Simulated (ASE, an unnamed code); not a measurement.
**Convergence of a linear-scaling basis for wurtzite SiC, size series (252 atoms)**

Wanted: errors and times of a linear-scaling basis for wurtzite SiC, size series (252 atoms). A setting counts as converged where the r.m.s. difference of forces stays under 1 % of the r.m.s. force.

Program: the unnamed code. Level of theory: Kohn-Sham DFT, LDA, PAW (set soft_2), plane waves. Results are calculated unless marked as measured.

## 1. The starting structure

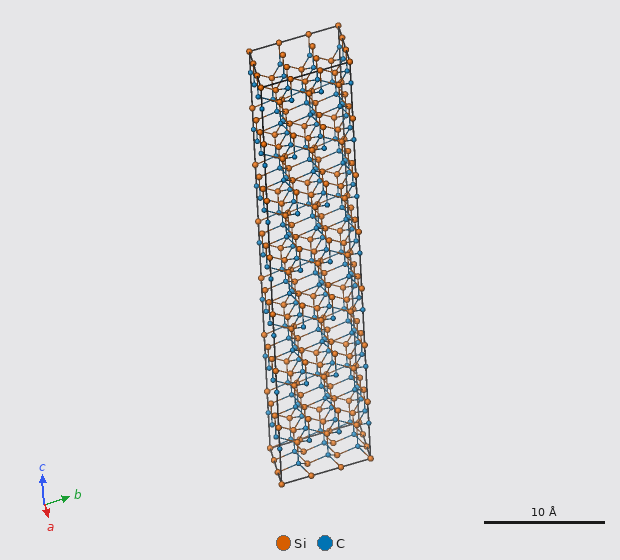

The starting structure, seen slightly off an axis (silicon orange, carbon blue). Bonds to atoms that aren't drawn are left out. Some periodic images of atoms are drawn too.

The cell holds 252 atoms: 126 Si and 126 C. Cell: a = 9.228 Å, b = 9.228 Å, c = 35.336 Å, α = 90.0°, β = 90.0°, γ = 120.0°. It derives from SiC (wurtzite), repeated 3×3×7. Wurtzite SiC (a = 3.076 Å, c = 5.048 Å), 3 x 3 x 7 conventional cells; ideal positions.

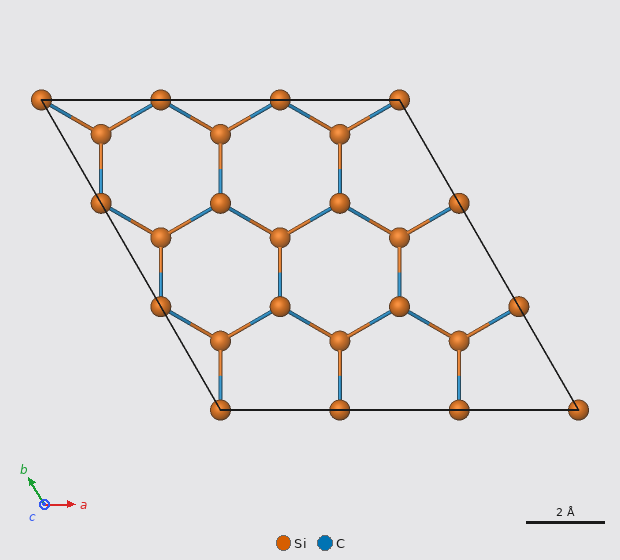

A slice 6 Å thick through the middle of the cell. Bonds to atoms that aren't drawn are left out. C lies hidden behind other atoms in this view.

Limits known from the start: The Brillouin zone is sampled at Γ only, in a cell whose shortest periodic width is 8 Å.

## 2. Plane-wave single point

This run is the reference for what follows, at a cutoff of 420 eV.

File input.yaml:

```yaml
crystal:
  lattice:
    - [9.228, 0.0, 0.0]
    - [-4.614, 7.99168, 0.0]
    - [0.0, 0.0, 35.336]
  atoms:
    - { symbol: Si, position: [0.0, 0.0, 0.0] }
    - { symbol: C, position: [0.11111, 0.22222, 0.01786] }
    - { symbol: Si, position: [0.11111, 0.22222, 0.07143] }
    - { symbol: C, position: [0.0, 0.0, 0.08929] }
    - { symbol: Si, position: [0.0, 0.0, 0.14286] }
    - { symbol: C, position: [0.11111, 0.22222, 0.16071] }
    - { symbol: Si, position: [0.11111, 0.22222, 0.21429] }
    - { symbol: C, position: [0.0, 0.0, 0.23214] }
    - { symbol: Si, position: [0.0, 0.0, 0.28571] }
    - { symbol: C, position: [0.11111, 0.22222, 0.30357] }
    - { symbol: Si, position: [0.11111, 0.22222, 0.35714] }
    - { symbol: C, position: [0.0, 0.0, 0.375] }
    - { symbol: Si, position: [0.0, 0.0, 0.42857] }
    - { symbol: C, position: [0.11111, 0.22222, 0.44643] }
    - { symbol: Si, position: [0.11111, 0.22222, 0.5] }
    - { symbol: C, position: [0.0, 0.0, 0.51786] }
    - { symbol: Si, position: [0.0, 0.0, 0.57143] }
    - { symbol: C, position: [0.11111, 0.22222, 0.58929] }
    - { symbol: Si, position: [0.11111, 0.22222, 0.64286] }
    - { symbol: C, position: [0.0, 0.0, 0.66071] }
    - { symbol: Si, position: [0.0, 0.0, 0.71429] }
    - { symbol: C, position: [0.11111, 0.22222, 0.73214] }
    - { symbol: Si, position: [0.11111, 0.22222, 0.78571] }
    - { symbol: C, position: [0.0, 0.0, 0.80357] }
    - { symbol: Si, position: [0.0, 0.0, 0.85714] }
    - { symbol: C, position: [0.11111, 0.22222, 0.875] }
    - { symbol: Si, position: [0.11111, 0.22222, 0.92857] }
    - { symbol: C, position: [0.0, 0.0, 0.94643] }
    - { symbol: Si, position: [0.0, 0.33333, 0.0] }
    - { symbol: C, position: [0.11111, 0.55556, 0.01786] }
    - { symbol: Si, position: [0.11111, 0.55556, 0.07143] }
    - { symbol: C, position: [0.0, 0.33333, 0.08929] }
    [... 214 atom lines left out ...]
    - { symbol: Si, position: [0.77778, 0.88889, 0.78571] }
    - { symbol: C, position: [0.66667, 0.66667, 0.80357] }
    - { symbol: Si, position: [0.66667, 0.66667, 0.85714] }
    - { symbol: C, position: [0.77778, 0.88889, 0.875] }
    - { symbol: Si, position: [0.77778, 0.88889, 0.92857] }
    - { symbol: C, position: [0.66667, 0.66667, 0.94643] }
kpoints:
  mp_grid: { grid: [1, 1, 1] }
hamiltonian:
  xc: lda
scf:
  occupations: { method: gaussian, width: 0.05 }
output:
  forces: true
  stress: true
  populations: true
  dos:
    method: { smearing: { sigma: 0.1 } }
    de: 0.1
    projected: { site_lists: { C: [C], Si: [Si] } }
  eigenvalues: true
```

Run with:

```console
> dft run input.yaml --threads 32 --pin off --max-ram 92160MiB --backend cuda --events-out ev --progress --plain --runs-dir out --max-vram 78GiB
```

The program printed:

```text
Warning: the atoms were moved onto the symmetric positions of the space group found under crystal.symmetry.tolerance 1.0e-5 (fractional; no operation is sought that the atoms, as they stand in a round, miss by more than twice it, and no atom is moved by as much as it), and the run uses the moved positions. [...]
Engine: dft, aarch64-unknown-linux-gnu
Pseudopotentials: kind: paw
Pseudopotential: Si, paw, valence charge 4, recommended cutoff 420 eV (normal), Si.paw
Pseudopotential: C, paw, valence charge 4, recommended cutoff 420 eV (normal), C.paw
[...]
Crystal: 252 atoms, lattice volume = 2605.932 Å³
Basis set: ecut = 420 eV, 50987 PW (Γ)
Bands: 756, of which v1, the nominal top of the filled ones, is band 504 counted from 1 (503 counted from 0)
Symmetry: 756 space group operations
Space group: P63mc (ITA 186), of the structure as read, at distance tolerance 1.4e-4 Å
k-points: 1
[... 7 lines on functional and potentials left out ...]
Initial density: superposition of atomic densities (neutral atoms: chi_scale 0, normalization atom), corrected by the library's trained network
Initial wavefunctions: pseudopotential atomic-orbital guess
[...]
Functional: x = slater, c = lda
SCF iter   1: F=—  HF=-107342.710101 eV  |F-HF|=—  |Δ(HF+E_count)|=         —  Δρ=6.90e-3  dr2=5.73e-1  ethr=1.77e-3  ⟨swp⟩=5.0  Hψ=3293  notcnv=0  defer=159
preconditioner: auto → Resta (q_TF=auto, 2.329 Å⁻¹)  ε∞=5.0  [insulator: Δε(μ)=2.050 eV  Ē_g=11.543 eV  σ=0.050 eV  W_gap=1.00  n_scr=548 (ndim 8)  ℏωp=23.1 eV  f_vac=0.000  D(μ)=0.00/eV (n_scr^D=0)  ε∞_Penn≈5.0]
SCF iter   2: F=—  HF=-107342.569024 eV  |F-HF|=—  |Δ(HF+E_count)|=   1.41e-1  Δρ=3.69e-3  dr2=1.70e-1  ethr=5.68e-5  ⟨swp⟩=2.0  Hψ=888  notcnv=0  defer=176
SCF iter   3: F=—  HF=-107342.504059 eV  |F-HF|=—  |Δ(HF+E_count)|=   6.50e-2  Δρ=2.06e-4  dr2=9.48e-4  ethr=1.69e-5  ⟨swp⟩=3.0  Hψ=1151  notcnv=0  defer=176
SCF iter   4: F=—  HF=-107342.506504 eV  |F-HF|=—  |Δ(HF+E_count)|=   2.44e-3  Δρ=5.06e-5  dr2=5.46e-5  ethr=9.40e-8  ⟨swp⟩=2.0  Hψ=1008  notcnv=0  defer=176
SCF iter   5: F=—  HF=-107342.505522 eV  |F-HF|=—  |Δ(HF+E_count)|=   9.82e-4  Δρ=9.13e-6  dr2=1.50e-6  ethr=5.41e-9  ⟨swp⟩=2.0  Hψ=1014  notcnv=0  defer=176
SCF iter   6: F=-107342.505522 eV  HF=-107342.505522 eV  |F-HF|=7.57e-10  |Δ(HF+E_count)|=   7.31e-8  Δρ=1.81e-6  dr2=7.09e-8  ethr=9.92e-12  ⟨swp⟩=15.0  Hψ=4296  notcnv=0
SCF 1 converged in 6 iterations: F = -107342.505522 eV  dr2 = 7.09e-8
  greatest PAW one-centre occupation: 0.628 electrons in one spin orbital (limit 2), on the C atom at site 251 (counted from 0), in its partial waves of l = 0
SCF converged after 6 iterations
Free energy (F): -107342.505522 eV
Harris-Foulkes:  -107342.505522 eV  (|F-HF|=7.57e-10)
Internal energy: -107342.505522 eV  (E = F + TS)
E sigma→0 (E₀):  -107342.505522 eV
Fermi energy:    10.523430 eV
--- Per-component energies (eV) ---
  E_band       = 3510.893920
  E_kinetic    = 17236.124343
  E_local      = -13606.060244  (includes V_loc(G=0)·N_el)
  E_nonlocal   = 6759.748504
  E_hartree    = 4126.084730
  E_xc         = -13197.566180
  E_vxc        = -13788.953703  (∫ρ·V_xc dr)
  E_paw        = -72841.924893  (= ΣΔE_a)
  E_vpaw       = -1342.119454  (= ΣTr[D̂ρ^β])
  E_aug_tail   = 0.001881  (compensation charges beyond the density's cutoff)
  E_ewald      = -35837.456231
  E_core_change = 18.542567  (= ΣΔE_core)
  E_smearing   = -0.000000  (= −TS)
  E_closure    = -0.000000  (closes the sum)
  Σ components = -107342.505522   (vs F -107342.505522, Δ=0.00e0)
--- Forces (eV/Å), atoms counted from 1 ---
[... 252 lines of forces left out ...]
  max |Σ_I F_I| component: 3.03e-4 eV/Å
--- Stress (GPa, compression-positive) ---
       -2.023032       0.000000      -0.000000
        0.000000      -2.023032      -0.000000
       -0.000000       0.000000      -6.438974
  P = ⅓ Tr σ = -3.4950 GPa (-34.950 kbar)
--- Band table (eV) ---
[... left out ...]
--- Löwdin populations: 252 sites ---
  site symbol       q [e]
[... 252 lines, one an atom, left out ...]
  spilling = 0.009879 (of n_electrons = 1008.000000)
```

Elapsed: 2.7 s, on 1 × NVIDIA GB200 with 32 threads of Arm Neoverse V2, shared host; peak memory 1.4 GiB.

That memory is the host's. Forces of this run were stored rounded, and per-atom blocks of the log weren't kept.

The program notes that positions were snapped to a detected symmetry.

Numbers from this run:

```
free energy                                      : -107342.5055 eV
free energy per atom                             : -425.9623 eV/atom
SCF cycles                                       : 6
pressure                                         : -3.495 GPa
r.m.s. force component                           : 0.1172 eV/Å
longest force                                    : 0.2031 eV/Å
Fermi energy                                     : 10.52 eV
gap (highest filled to lowest empty level) : 2.046 eV
spilling of the projection                       : 0.009879
```

Length of the force by element:

```tsv
element	coordination	atoms	mean length of the force (eV/Å)	spread	least	most
C	all	126	0.203	0	0.203	0.203
Si	all	126	0.203	0	0.203	0.203
```

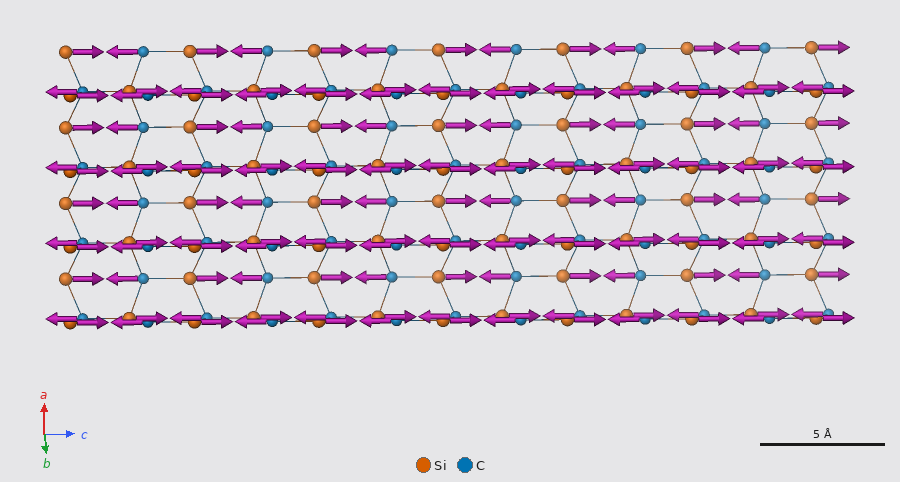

Forces as arrows; the longest in the cell is 0.203 eV/Å. Drawn is a stretch of 31 Å of the 35 Å that the cell measures along c and a slice 4 Å thick, seen along the normal of the ac plane, with neighbouring cells across it.

Löwdin charges by element (they lack the spilled electrons, 0.040 e an atom on average):

```tsv
element	coordination	atoms	mean charge (e)	spread	least	most
C	all	126	-0.992	0	-0.992	-0.992
Si	all	126	1.07	0	1.07	1.07
```

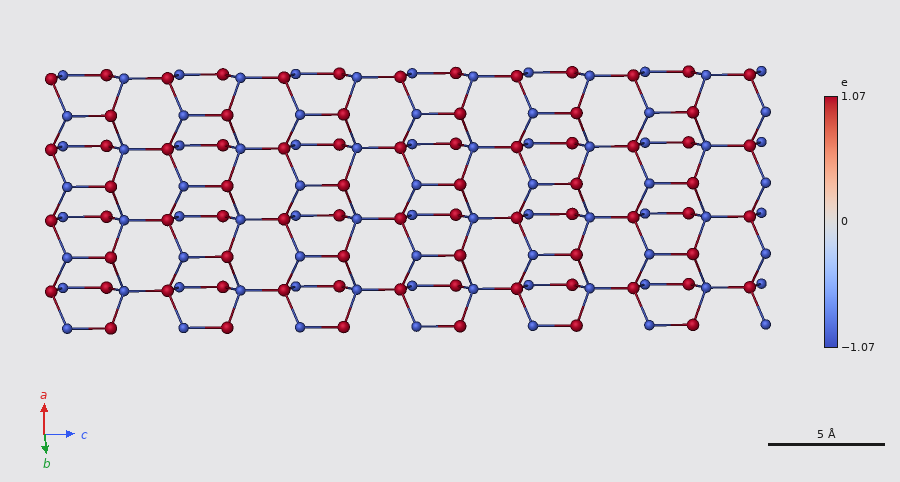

Atoms coloured by Löwdin charge. Drawn is a stretch of 31 Å of the 35 Å that the cell measures along c and a slice 4 Å thick, seen along the normal of the ac plane, with neighbouring cells across it.

States in the cell by windows of 1 eV, zero at the Fermi level; some projections on atomic orbitals stand beside the total:

```tsv
from (eV)	to (eV)	total	C p	Si p	Si s	C s
-18	-17	0.0	0.0	0.0	0.0	0.0
-17	-16	9.9	0.2	0.7	5.1	3.9
-16	-15	5.9	0.4	1.3	2.1	2.0
-15	-14	66.5	5.5	18.0	19.2	23.5
-14	-13	51.9	4.7	15.5	11.7	19.7
-13	-12	30.8	2.3	9.7	4.9	13.7
-12	-11	87.1	3.2	29.1	8.3	46.1
-11	-10	0.0	0.0	0.0	0.0	0.0
-10	-9	6.0	2.8	1.8	1.0	0.3
-9	-8	91.8	44.8	11.6	28.8	6.2
-8	-7	112.5	55.2	29.6	16.5	10.4
-7	-6	63.7	33.0	20.0	4.8	5.4
-6	-5	83.9	48.7	21.1	6.3	6.8
-5	-4	57.2	35.1	17.2	2.3	1.9
-4	-3	122.7	82.6	36.8	1.1	1.3
-3	-2	162.7	121.2	37.0	1.2	0.7
-2	-1	52.7	45.1	5.9	0.1	0.2
-1	0	2.8	2.6	0.1	0.0	0.0
0	1	1.2	0.2	0.7	0.0	0.0
1	2	11.6	2.5	6.1	0.1	0.2
2	3	109.0	8.3	48.1	15.7	19.5
3	4	76.9	8.5	31.5	5.5	13.7
4	5	77.6	12.2	22.1	16.2	7.8
```

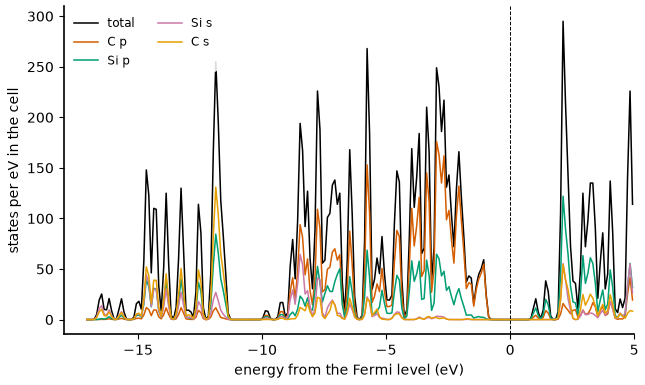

Total and projected density of states, with the broadening of the input.

Not all projections were asked for or kept, so they needn't add up to the total.

The levels nearest the highest filled one (over half full), pooled over k-points and spins:

```tsv
level less the highest filled one (eV)	occupation
-0.0777	2
-0.0777	2
-0.0777	2
-0.0777	2
0	2
0	2
2.05	0
2.05	0
2.49	0
2.49	0
2.49	0
2.49	0
```

Mean Löwdin charges: C -0.99, Si +1.07 e (they miss 0.99 % of the electrons, so they add up to more than the cell's charge).

## 3. Distances and neighbours

These statistics describe the geometry on which the runs were made.

Density 3.22 g/cm³, 10.34 Å³ an atom.

Pair distribution functions g(r), in bins of 0.2 Å:

```tsv
r (Å)	total	C-C	C-Si	Si-Si
1.80	4.68	0.00	9.35	0.00
2.00	0.00	0.00	0.00	0.00
2.20	0.00	0.00	0.00	0.00
2.40	0.00	0.00	0.00	0.00
2.60	0.00	0.00	0.00	0.00
2.80	0.00	0.00	0.00	0.00
3.00	5.20	10.45	0.00	10.45
3.20	0.41	0.00	0.81	0.00
3.40	0.00	0.00	0.00	0.00
3.60	2.82	0.00	5.65	0.00
3.80	0.00	0.00	0.00	0.00
4.00	0.00	0.00	0.00	0.00
4.20	0.00	0.00	0.00	0.00
4.40	2.55	2.58	2.52	2.58
4.60	0.00	0.00	0.00	0.00
4.80	1.65	0.00	3.29	0.00
5.00	0.33	0.65	0.00	0.65
5.20	0.00	0.00	0.00	0.00
5.40	2.61	5.20	0.00	5.20
5.60	1.15	0.00	2.30	0.00
5.80	0.00	0.00	0.00	0.00
6.00	1.75	2.81	0.69	2.81
6.20	1.29	1.29	1.29	1.29
6.40	1.79	0.00	3.59	0.00
6.60	0.28	0.00	0.56	0.00
6.80	1.04	2.09	0.00	2.09
7.00	0.60	0.00	1.20	0.00
7.20	0.24	0.00	0.49	0.00
```

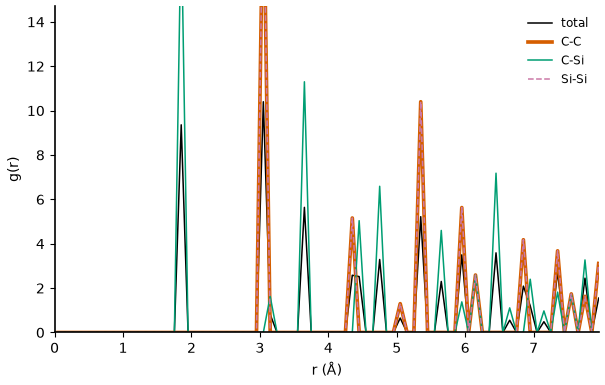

Pair distribution functions, with peaks cut at 14.

Bonds by pair of elements; cutoffs follow the first minimum of g(r), held within bounds set by covalent radii, and pairs that aren't listed don't count as bonded:

```tsv
pair A-B	cutoff (Å)	bonds	mean length (Å)	spread (Å)	shortest (Å)	B about A	A about B
C-Si	2.27	504	1.89	0.004	1.89	4	4
```

How many atoms have how many bonded neighbours:

```tsv
element	mean	4
C	4	126
Si	4	126
```

Bond angles, per cent of each kind in bins of 5°:

```tsv
angle (°)	C-Si-C	Si-C-Si
105–110	100.0	100.0
```

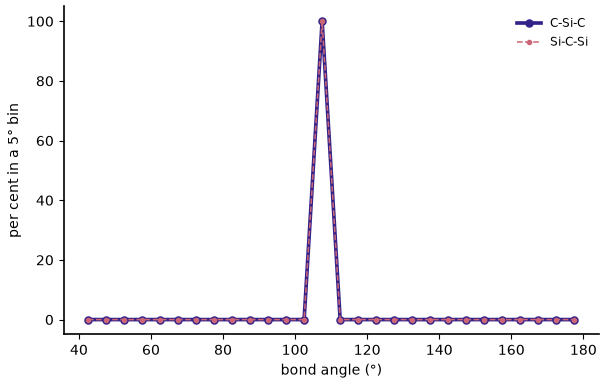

Distributions of the most common bond angles.

Bond angles (no mean is given where the spread exceeds 20°):

```tsv
angle	count	mean (°)	spread (°)
C-Si-C	756	110	0.1
Si-C-Si	756	110	0.1
```

Rings of the network by King's shortest-path rule, up to 12 atoms, one path for each pair of neighbours; H, halogens, alkali and alkaline-earth atoms are left out, and the last column divides by all other atoms, bonded or not:

```tsv
ring size (atoms)	rings	per network atom
6	477	1.89
```

By these cutoffs all C atoms have 4 and all Si atoms have 4 bonded neighbours. The C-Si-C angle averages 110° with a spread of 0.1°. All rings counted have 6 atoms.

(Continued in part 2 of 2.)

[Logs are printed without paths, hosts, clocks, repeated set-up lines and the standing remarks that a program may print on its own settings, such as how far it seeks lower states.]

[Hosts, paths, dates, database ids (printed as entryN), source tags and the programs' standing remarks are cut or masked in the printed files.]
